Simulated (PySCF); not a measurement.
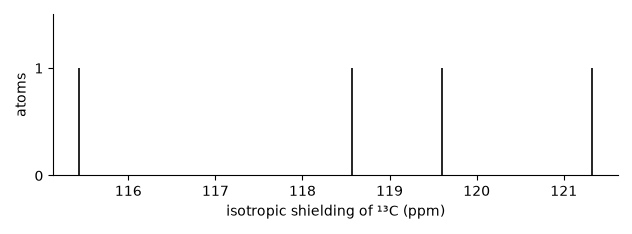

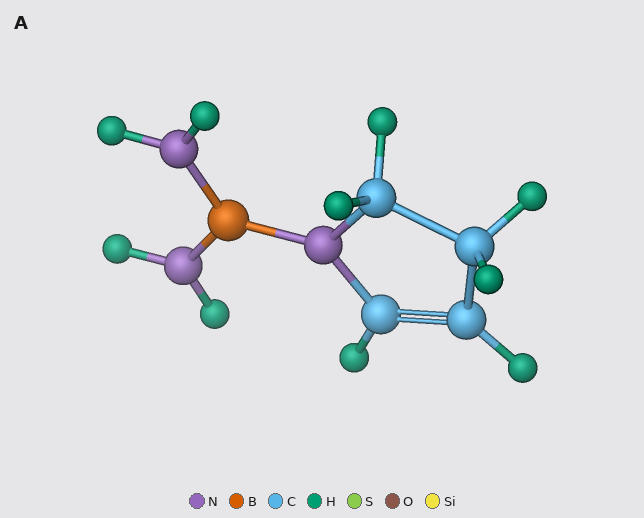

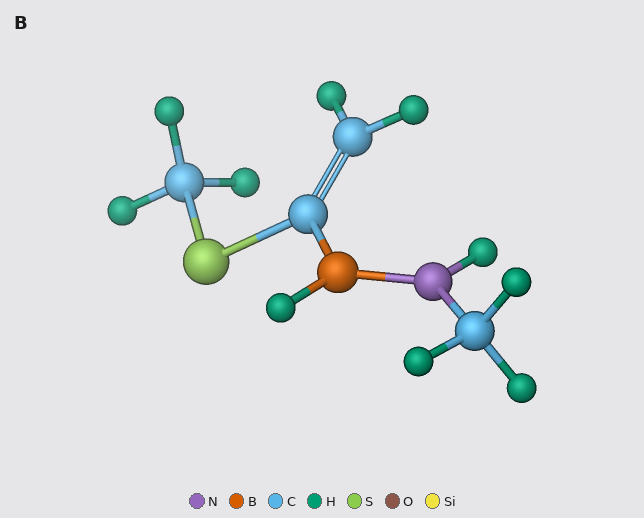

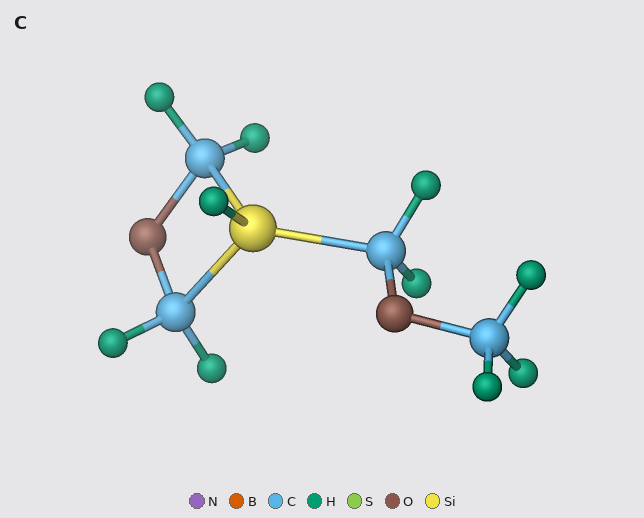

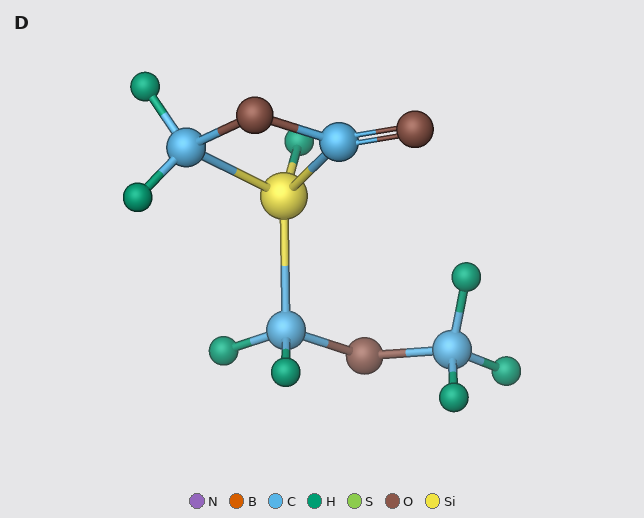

The sticks are computed shieldings of one of the molecules, for one fixed geometry (GFN2-xTB) with near-equal lines merged to their mean. Low shielding means a high chemical shift. Method: GIAO PBE0/pcSseg-1 NMR shielding, non-relativistic, gas phase (PySCF 2.14.0).

**Match the spectrum to a structure.**

C, `COC[SiH]1COC1`. Its 4 C atoms give lines at 115.4, 118.6, 119.6, 121.3 ppm.

The geometry is semi-empirical. Around B, Si such bond lengths and angles can be off by a tenth of an ångström or more and by several degrees, and values that hang on the shape move with them.

Run times: 4 timed runs behind this (PBE0/pcSseg-1 NMR shielding; inputs of 16 to 18 atoms) took 58 to 90 s of wall time each, on one thread of Intel Xeon at 2.5 GHz. The hosts were shared with other jobs, which can slow a run.
